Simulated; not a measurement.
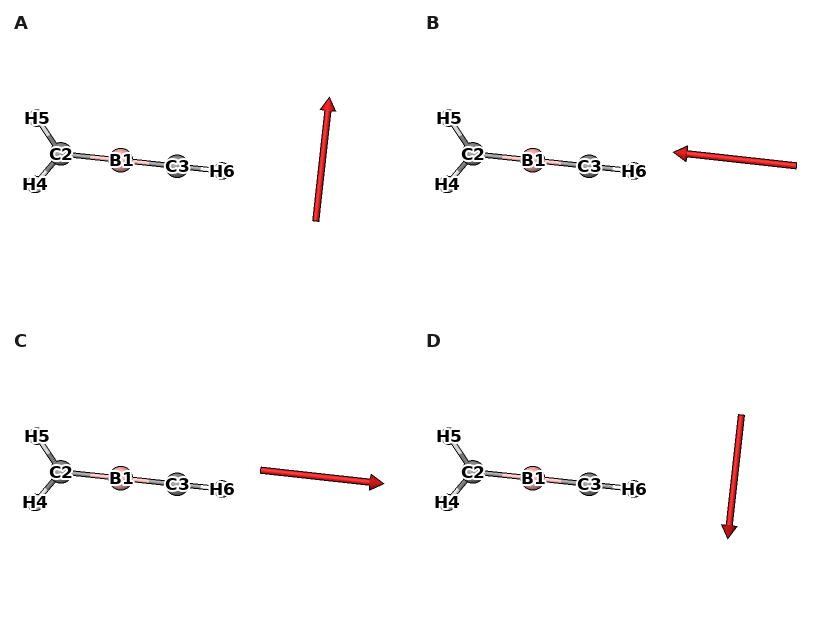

The same molecule four times, each with an arrow. The geometry was computed by an optimisation with PBE-D4/def2-SVP. No frequency run is at hand to confirm it as a minimum. Properties computed with RKS PBE-D4/def2-SVP.

Which arrow points along the dipole moment, from the negative to the positive end?

Answer. B. The dipole moment is 0.85 D; it points from the side of H6 to the side of H4, H5 (the outermost atoms at the two ends).

Cost: the run behind this (6 atoms in its input) took 10 s (wall time) on 2 threads of Intel Xeon Platinum 8259CL. The host was shared with other jobs. The program was a development build.
